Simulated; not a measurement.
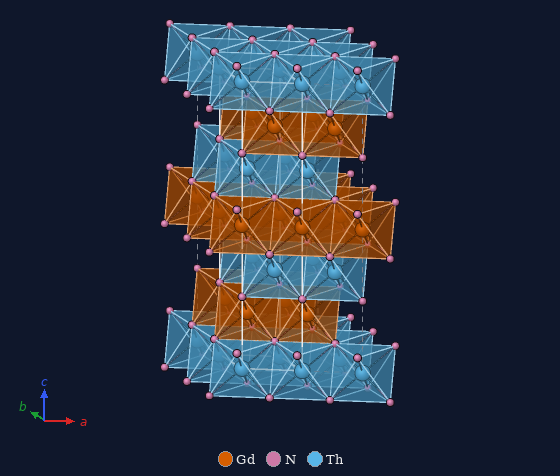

Polyhedra are drawn about Gd and Th (bonds: Gd–N below 2.8 Å and N–Th below 2.8 Å); other atoms are plain spheres.

GdThN₂ (space group R-3m, No. 166). Coordinates: the end point of a relaxation at fixed volume with DFT PBEsol, scalar-relativistic, plane waves, PAW.

What figure surrounds each Gd or Th atom, and what does it share with the other drawn polyhedra?

Gd: GdN6 octahedron, sharing edges with twelve neighbours and corners with six neighbours; Th: ThN6 octahedron, sharing corners with six neighbours and edges with twelve neighbours.

How do these polyhedra hang together as a whole?

They form a three-dimensional framework of corner- and edge-sharing octahedra.

Run time: a run of the PBEsol fixed-volume relaxation behind this (4 atoms in its input) needed 35 s of wall time on 4 threads (processor not recorded). The program was a development build.
